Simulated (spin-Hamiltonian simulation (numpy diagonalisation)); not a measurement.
# A muon and three ¹⁹F nuclei

Without an applied field, a muon's spin precesses in the fields of nearby nuclear moments. The curve is computed for a muon at rest with two ¹⁹F nuclei at 1.20 Å, 116° apart, and a third at 2.42 Å, averaged over a powder.

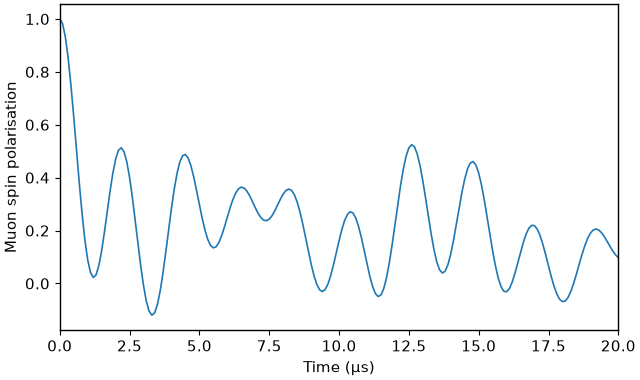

The polarisation first falls to 0.02 at 1.2 µs. The beat pattern contains several frequencies, the strongest near 0.48 and 0.03 MHz. They scale with the dipolar frequency (μ₀/4π) h γ_μ γ_n / r³, 0.208 MHz for the nearest ¹⁹F nuclei, and so with 1/r³: with all distances 1 % longer the oscillation would be about 3 % slower.
